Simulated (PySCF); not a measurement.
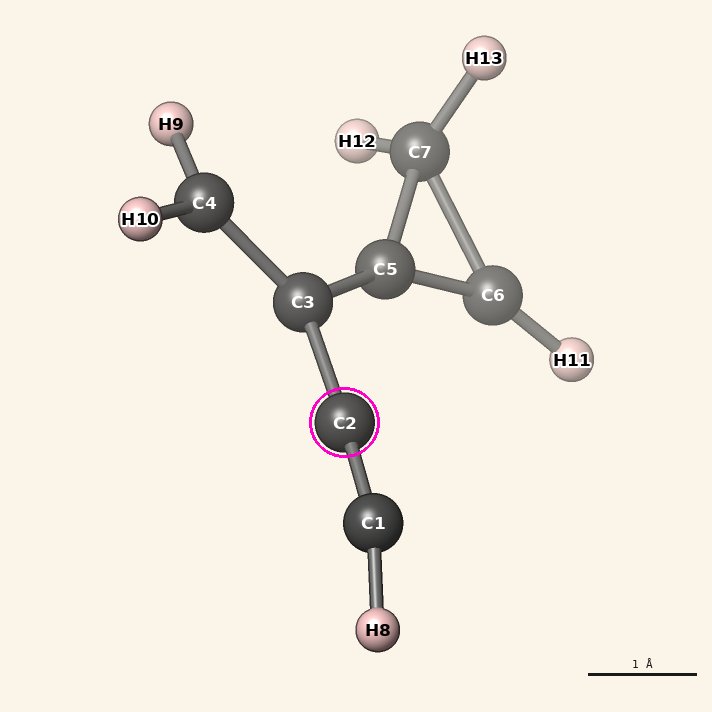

Orthographic view. Distant atoms are faded towards the background colour. Geometry: a distorted geometry made from a computed GFN2-xTB structure, not a minimum.

> Name the neighbours of the circled atom.

The circled atom is C2; it is bonded to C1, C3.

> Which atom is farthest from the viewer?

H12, 2.5 Å behind the mean position.

> What is the shortest path along bonds from the circled atom to H9?

C2–C3–C4–H9, 3 bonds; through space the two are 3.41 Å apart.

> Of C3 and C5, which is nearer the viewer?

C3; the bond to C5 points away from the viewer, so it looks shorter than its 1.41 Å.

Cost: the PBE0/pcSseg-1 NMR shielding run behind this (13 atoms in its input) took 16 s of wall time on one thread (processor not recorded).
